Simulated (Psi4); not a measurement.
**Energy and gradient calculation of SnH₂OF**

System: SnH₂OF, multiplicity 2, SMILES [OH][SnH][F].
Method: PBE0/def2-TZVP, UKS, core potentials def2 (Psi4 1.11).

The geometry comes from this level: PBE0-D4/def2-TZVP.

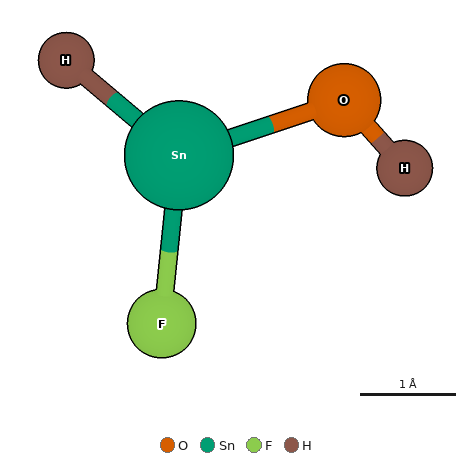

The structure as given in the input (ball-and-stick view, seen at a tilt). Sticks mark near contacts.

The input (calc.inp):
```
memory 1600 mb

molecule m {
  0 2
  O     -0.684100    -1.180600     0.020800
  Sn     0.295400     0.403600     0.636100
  F     -0.050500     1.682400    -0.773100
  H     -1.495200    -0.969000    -0.450900
  H      1.984200    -0.010100     0.525500
  units angstrom
  symmetry c1
}

set globals {
  basis     def2-TZVP
  reference uks
  scf_type  df
  guess     gwh
}

result = gradient("pbe0")
```

Run as:
```bash
psi4 -n 1 calc.inp calc.out
```

The program's output:
```
Psi4 1.11 release

gradient() will perform analytic gradient computation.

   => Loading Basis Set <=

    Name: DEF2-TZVP
    Role: ORBITAL
    Keyword: BASIS

    !!!  WARNING: ECP capability is in beta. Please check occupations closely.  !!!

         ---------------------------------------------------------
                                   SCF
                              UKS Reference
                        1 Threads,   1525 MiB Core
         ---------------------------------------------------------

  ==> Geometry <==

    Molecular point group: c1
    Full point group: C1

    Geometry (in Angstrom), charge = 0, multiplicity = 2:

       Center              X                  Y                   Z               Mass
    ------------   -----------------  -----------------  -----------------  -----------------
         O           -0.837119038934    -1.566073415128    -0.374264310271    15.994914619570
         SN           0.142380961066     0.018126584872     0.241035689729   119.902201630000
         F           -0.203519038934     1.296926584872    -1.168164310271    18.998403162730
         H           -1.648219038934    -1.354473415128    -0.845964310271     1.007825032230
         H            1.831180961066    -0.395573415128     0.130435689729     1.007825032230

  Running in c1 symmetry.

  Rotational constants: A =      0.35771  B =      0.19820  C =      0.13263 [cm^-1]
  Rotational constants: A =  10723.85222  B =   5941.73909  C =   3976.01434 [MHz]
  Nuclear repulsion =  134.684409566784183

  Charge       = 0
  Multiplicity = 2
  Electrons    = 41
  Nalpha       = 21
  Nbeta        = 20

  ==> Algorithm <==

  SCF Algorithm Type is DF.
  DIIS enabled.
  MOM disabled.
  Fractional occupation disabled.
  Guess Type is GWH.
  Energy threshold   = 1.00e-08
  Density threshold  = 1.00e-08
  Integral threshold = 1.00e-12

  ==> Primary Basis <==

  Basis Set: DEF2-TZVP
    Blend: DEF2-TZVP
    Number of shells: 46
    Number of basis functions: 124
    Number of Cartesian functions: 143
    Spherical Harmonics?: true
    Max angular momentum: 3

  Core potential: DEF2-TZVP
    Number of shells: 4
    Number of ECP primitives: 18
    Number of ECP core electrons: 28
    Max angular momentum: 3

  ==> DFT Potential <==

   => LibXC <=

    Version 7.1.2

   => Composite Functional: PBE0 <=

    PBE0 Hyb-GGA Exchange-Correlation Functional

    Deriv               =              1
    GGA                 =           TRUE
    Meta                =          FALSE

    Exchange Hybrid     =           TRUE
    MP2 Hybrid          =          FALSE

   => Exchange Functionals <=

    0.7500   Perdew, Burke & Ernzerhof

   => Exact (HF) Exchange <=

    0.2500               HF

   => Correlation Functionals <=

    1.0000   Perdew, Burke & Ernzerhof

   => LibXC Density Thresholds  <==

    XC_HYB_GGA_XC_PBEH:  1.00E-15

   => Molecular Quadrature <=

    Radial Scheme          =       TREUTLER
    Pruning Scheme         =           NONE
    Nuclear Scheme         =       TREUTLER

    Blocking Scheme        =         OCTREE
    BS radius alpha        =              1
    Pruning alpha          =              1
    Radial Points          =             75
    Spherical Points       =            302
    Total Points           =         109557
    Total Blocks           =            878
    Max Points             =            256
    Max Functions          =            122
    Weights Tolerance      =       1.00E-15

   => Loading Basis Set <=

    Name: (DEF2-TZVP AUX)
    Role: JKFIT
    Keyword: DF_BASIS_SCF

  ==> Integral Setup <==

  DFHelper Memory: AOs need 0.051 GiB; user supplied 0.825 GiB.
  SCF_SUBTYPE=INCORE selected. In-core MEM_DF algorithm will be used.
  Using in-core AOs.

  ==> MemDFJK: Density-Fitted J/K Matrices <==

    J tasked:                   Yes
    K tasked:                   Yes
    wK tasked:                   No
    Memory [MiB]:               844
    Algorithm:                 Core
    Schwarz Cutoff:           1E-12
    Mask sparsity (%):       2.1332
    Fitting Condition:        1E-10

   => Auxiliary Basis Set <=

  Basis Set: (DEF2-TZVP AUX)
    Blend: DEF2-UNIVERSAL-JKFIT
    Number of shells: 108
    Number of basis functions: 408
    Number of Cartesian functions: 535
    Spherical Harmonics?: true
    Max angular momentum: 5

  Cached 100.0% of DFT collocation blocks in 0.292 [GiB].

  Minimum eigenvalue in the overlap matrix is 3.5944554708E-03.
  Reciprocal condition number of the overlap matrix is 6.8846586427E-04.
    Using symmetric orthogonalization.

  ==> Pre-Iterations <==

  SCF Guess: Generalized Wolfsberg-Helmholtz applied to core Hamiltonian.

   -------------------------------------------------------
    Irrep   Nso     Nmo     Nalpha   Nbeta   Ndocc  Nsocc
   -------------------------------------------------------
     A        124     124      21      20      20       1
   -------------------------------------------------------
    Total     124     124      21      20      20       1
   -------------------------------------------------------

  ==> Iterations <==

                           Total Energy        Delta E     RMS |[F,P]|

   @DF-UKS iter   1:  -259.16343718878517   -2.59163e+02   4.51715e-01 ADIIS
   @DF-UKS iter   2:  -375.47057194623932   -1.16307e+02   3.14393e-02 DIIS/ADIIS
   @DF-UKS iter   3:  -350.78732989964249    2.46832e+01   7.15501e-02 DIIS/ADIIS
   @DF-UKS iter   4:  -385.46235192380902   -3.46750e+01   3.01149e-02 DIIS/ADIIS
   @DF-UKS iter   5:  -382.63721996025686    2.82513e+00   2.66562e-02 DIIS/ADIIS
   @DF-UKS iter   6:  -389.85531276210781   -7.21809e+00   9.40160e-03 DIIS/ADIIS
   @DF-UKS iter   7:  -390.29192105270289   -4.36608e-01   6.22392e-03 DIIS/ADIIS
   @DF-UKS iter   8:  -390.47252677704159   -1.80606e-01   2.05570e-03 DIIS/ADIIS
   @DF-UKS iter   9:  -390.49372397524678   -2.11972e-02   3.04193e-04 DIIS/ADIIS
   @DF-UKS iter  10:  -390.49429787669186   -5.73901e-04   1.10223e-04 DIIS/ADIIS
   @DF-UKS iter  11:  -390.49439136256632   -9.34859e-05   2.91463e-05 DIIS
   @DF-UKS iter  12:  -390.49440436535122   -1.30028e-05   1.94662e-05 DIIS
   @DF-UKS iter  13:  -390.49440789457179   -3.52922e-06   4.34964e-06 DIIS
   @DF-UKS iter  14:  -390.49440833069417   -4.36122e-07   2.82738e-06 DIIS
   @DF-UKS iter  15:  -390.49440841350730   -8.28131e-08   9.85913e-07 DIIS
   @DF-UKS iter  16:  -390.49440843063996   -1.71327e-08   2.61341e-07 DIIS
   @DF-UKS iter  17:  -390.49440843164490   -1.00493e-09   6.76227e-08 DIIS
   @DF-UKS iter  18:  -390.49440843168827   -4.33715e-11   2.61249e-08 DIIS
   @DF-UKS iter  19:  -390.49440843169361   -5.34328e-12   8.11750e-09 DIIS
  Energy and wave function converged.

  ==> Post-Iterations <==

   Electrons on quadrature grid:
      Nalpha   =   21.0000012901 ; deviation = 1.290e-06
      Nbeta    =   20.0000022132 ; deviation = 2.213e-06
      Ntotal   =   41.0000035033 ; deviation = 3.503e-06

   @Spin Contamination Metric:   5.279853896E-03
   @S^2 Expected:                7.500000000E-01
   @S^2 Observed:                7.552798539E-01
   @S   Expected:                5.000000000E-01
   @S   Observed:                5.000000000E-01

    Orbital Energies [Eh]
    ---------------------

    Alpha Occupied:

       1A    -24.718554     2A    -19.212647     3A     -5.174379
       4A     -3.509012     5A     -3.506662     6A     -3.504309
       7A     -1.170657     8A     -1.091388     9A     -1.072841
      10A     -1.070562    11A     -1.069315    12A     -1.057283
      13A     -0.992138    14A     -0.554452    15A     -0.475966
      16A     -0.416514    17A     -0.405382    18A     -0.396023
      19A     -0.370917    20A     -0.344564    21A     -0.256225

    Alpha Virtual:

      22A     -0.022365    23A     -0.013679    24A      0.033412
      25A      0.078661    26A      0.089589    27A      0.123754
      28A      0.143507    29A      0.185587    30A      0.197045
      31A      0.214515    32A      0.246208    33A      0.296589
      34A      0.314430    35A      0.363235    36A      0.430025
      37A      0.511952    38A      0.519086    39A      0.598712
      40A      0.611150    41A      0.648852    42A      0.658338
      43A      0.668990    44A      0.674856    45A      0.693346
      46A      0.707620    47A      0.754263    48A      0.790648
      49A      0.813027    50A      0.831287    51A      0.896350
      52A      0.935088    53A      0.987960    54A      0.999810
      55A      1.074487    56A      1.086552    57A      1.102953
      58A      1.156605    59A      1.233816    60A      1.312788
      61A      1.506516    62A      1.643855    63A      1.653769
      64A      1.661897    65A      1.761274    66A      1.879084
      67A      2.005570    68A      2.016370    69A      2.039702
      70A      2.100165    71A      2.133382    72A      2.175829
      73A      2.204875    74A      2.254962    75A      2.321037
      76A      2.356675    77A      2.360658    78A      2.389621
      79A      2.431462    80A      2.469156    81A      2.517388
      82A      2.611564    83A      2.645186    84A      2.677764
      85A      2.717658    86A      2.828742    87A      3.122056
      88A      3.284413    89A      3.311531    90A      3.415080
      91A      3.683438    92A      3.786173    93A      4.007538
      94A      5.132301    95A      5.143675    96A      5.179160
      97A      5.206063    98A      5.408547    99A      5.444822
     100A      6.185535   101A      6.358340   102A      6.440523
     103A      6.453162   104A      6.730337   105A      6.920567
     106A      6.923824   107A      6.929886   108A      6.930233
     109A      6.935017   110A      6.943739   111A      6.949965
     112A      6.990036   113A      8.338025   114A      8.347244
     115A      8.477187   116A      8.493492   117A      8.730579
     118A     36.299837   119A     36.843071   120A     36.922823
     121A     36.981890   122A     43.469160   123A     56.933958
     124A    113.598319

    Beta Occupied:

       1A    -24.716190     2A    -19.208630     3A     -5.172120
       4A     -3.505865     5A     -3.504590     6A     -3.503648
       7A     -1.165593     8A     -1.086803     9A     -1.068203
      10A     -1.067100    11A     -1.066842    12A     -1.052976
      13A     -0.983733    14A     -0.541360    15A     -0.467128
      16A     -0.406141    17A     -0.397213    18A     -0.381374
      19A     -0.349936    20A     -0.335882

    Beta Virtual:

      21A     -0.142446    22A     -0.008411    23A     -0.002350
      24A      0.057861    25A      0.087825    26A      0.099992
      27A      0.136009    28A      0.152987    29A      0.204059
      30A      0.215610    31A      0.227856    32A      0.256033
      33A      0.305608    34A      0.330441    35A      0.378798
      36A      0.435409    37A      0.516174    38A      0.525378
      39A      0.602737    40A      0.617594    41A      0.655321
      42A      0.668974    43A      0.675788    44A      0.693535
      45A      0.707472    46A      0.712186    47A      0.772907
      48A      0.804673    49A      0.819692    50A      0.837744
      51A      0.910527    52A      0.952401    53A      1.004126
      54A      1.009371    55A      1.089321    56A      1.103623
      57A      1.112660    58A      1.172882    59A      1.242366
      60A      1.316146    61A      1.510244    62A      1.655938
      63A      1.673556    64A      1.690306    65A      1.770510
      66A      1.886307    67A      2.007550    68A      2.019745
      69A      2.055477    70A      2.103520    71A      2.137310
      72A      2.182660    73A      2.214169    74A      2.264453
      75A      2.328537    76A      2.361584    77A      2.368043
      78A      2.398059    79A      2.437909    80A      2.478151
      81A      2.523947    82A      2.618564    83A      2.655899
      84A      2.683957    85A      2.734429    86A      2.837010
      87A      3.129391    88A      3.289804    89A      3.313431
      90A      3.421561    91A      3.690357    92A      3.789655
      93A      4.011451    94A      5.138788    95A      5.150599
      96A      5.187872    97A      5.214545    98A      5.412750
      99A      5.449685   100A      6.190652   101A      6.368596
     102A      6.450638   103A      6.464185   104A      6.740210
     105A      6.924017   106A      6.927147   107A      6.931873
     108A      6.932598   109A      6.939167   110A      6.946700
     111A      6.954184   112A      6.993734   113A      8.341795
     114A      8.351019   115A      8.484621   116A      8.498142
     117A      8.737113   118A     36.300943   119A     36.847634
     120A     36.923907   121A     36.983164   122A     43.472743
     123A     56.936079   124A    113.598733

    Final Occupation by Irrep:
              A
    DOCC [    20 ]
    SOCC [     1 ]
    NA   [    21 ]
    NB   [    20 ]

  @DF-UKS Final Energy:  -390.49440843169361

   => Energetics <=

    Nuclear Repulsion Energy =            134.6844095667841827
    One-Electron Energy =                -889.7561186458030988
    Two-Electron Energy =                 393.2878146667113128
    DFT Exchange-Correlation Energy =     -28.7105140193860251
    Empirical Dispersion Energy =           0.0000000000000000
    VV10 Nonlocal Energy =                  0.0000000000000000
    Total Energy =                       -390.4944084316936141

  UHF NO Occupations:
  HONO-2 :   19  A 1.9993946
  HONO-1 :   20  A 1.9982234
  HONO-0 :   21  A 1.0000000
  LUNO+0 :   22  A 0.0017766
  LUNO+1 :   23  A 0.0006054
  LUNO+2 :   24  A 0.0001082
  LUNO+3 :   25  A 0.0000522

Computation Completed

Properties will be evaluated at   0.000000,   0.000000,   0.000000 [a0]

Properties computed using the SCF density matrix

 Multipole Moments:

 ------------------------------------------------------------------------------------
     Multipole            Electronic (a.u.)      Nuclear  (a.u.)        Total (a.u.)
 ------------------------------------------------------------------------------------

 L = 1.  Multiply by 2.5417464519 to convert [e a0] to [Debye]
 Dipole X            :          9.8495298           -9.8516725           -0.0021428
 Dipole Y            :          4.1154710           -4.1715894           -0.0561184
 Dipole Z            :         17.6050118          -16.8569933            0.7480185
 Magnitude           :                                                    0.7501237

 ------------------------------------------------------------------------------------

	total time  =          8 seconds =       0.13 minutes

         ------------------------------------------------------------
                                   SCF GRAD
         ------------------------------------------------------------

  ==> Geometry <==

    Molecular point group: c1
    Full point group: C1

    Geometry (in Angstrom), charge = 0, multiplicity = 2:

       Center              X                  Y                   Z               Mass
    ------------   -----------------  -----------------  -----------------  -----------------
         O           -0.837119038934    -1.566073415128    -0.374264310271    15.994914619570
         SN           0.142380961066     0.018126584872     0.241035689729   119.902201630000
         F           -0.203519038934     1.296926584872    -1.168164310271    18.998403162730
         H           -1.648219038934    -1.354473415128    -0.845964310271     1.007825032230
         H            1.831180961066    -0.395573415128     0.130435689729     1.007825032230

  Nuclear repulsion =  134.684409566784183

  ==> Basis Set <==

  Basis Set: DEF2-TZVP
    Blend: DEF2-TZVP
    Number of shells: 46
    Number of basis functions: 124
    Number of Cartesian functions: 143
    Spherical Harmonics?: true
    Max angular momentum: 3

  Core potential: DEF2-TZVP
    Number of shells: 4
    Number of ECP primitives: 18
    Number of ECP core electrons: 28
    Max angular momentum: 3

  ==> DFJKGrad: Density-Fitted SCF Gradients <==

    Gradient:                    1
    J tasked:                  Yes
    K tasked:                  Yes
    wK tasked:                  No
    Integrals threads:           1
    Memory [MiB]:             1144
    Schwarz Cutoff:          1E-12
    Fitting Condition:       1E-10

   => Auxiliary Basis Set <=

  Basis Set: (DEF2-TZVP AUX)
    Blend: DEF2-UNIVERSAL-JKFIT
    Number of shells: 108
    Number of basis functions: 408
    Number of Cartesian functions: 535
    Spherical Harmonics?: true
    Max angular momentum: 5

  ==> DFT Potential <==

   => LibXC <=

    Version 7.1.2

   => Composite Functional: PBE0 <=

    PBE0 Hyb-GGA Exchange-Correlation Functional

    Deriv               =              1
    GGA                 =           TRUE
    Meta                =          FALSE

    Exchange Hybrid     =           TRUE
    MP2 Hybrid          =          FALSE

   => Exchange Functionals <=

    0.7500   Perdew, Burke & Ernzerhof

   => Exact (HF) Exchange <=

    0.2500               HF

   => Correlation Functionals <=

    1.0000   Perdew, Burke & Ernzerhof

   => LibXC Density Thresholds  <==

    XC_HYB_GGA_XC_PBEH:  1.00E-15

   => Molecular Quadrature <=

    Radial Scheme          =       TREUTLER
    Pruning Scheme         =           NONE
    Nuclear Scheme         =       TREUTLER

    Blocking Scheme        =         OCTREE
    BS radius alpha        =              1
    Pruning alpha          =              1
    Radial Points          =             75
    Spherical Points       =            302
    Total Points           =         109557
    Total Blocks           =            878
    Max Points             =            256
    Max Functions          =            122
    Weights Tolerance      =       1.00E-15

  -Total Gradient:
     Atom            X                  Y                   Z
    ------   -----------------  -----------------  -----------------
       1        0.000109441748     0.000143116278     0.000040829056
       2       -0.000000573130    -0.000030058481    -0.000022270865
       3       -0.000092168591    -0.000001837224     0.000144808340
       4       -0.000040683689    -0.000029411476    -0.000024378362
       5       -0.000046018778    -0.000007294348    -0.000003626179

	total time  =          2 seconds =       0.03 minutes

    Psi4 run time: 0:00:10.10
```

Key numbers:

| quantity | value |
| --- | --- |
| outcome | converged |
| total energy | −390.494408 hartree |
| basis functions | 124 |
| largest force | 0.009 eV/Å |
| ⟨S²⟩ | 0.755 |
| dipole moment | 1.91 D |
| hardware | 1 thread of Intel Xeon (Granite Rapids), 16 GiB of memory available, shared host |
| wall time | 11 s |
| peak memory | 0.56 GiB |
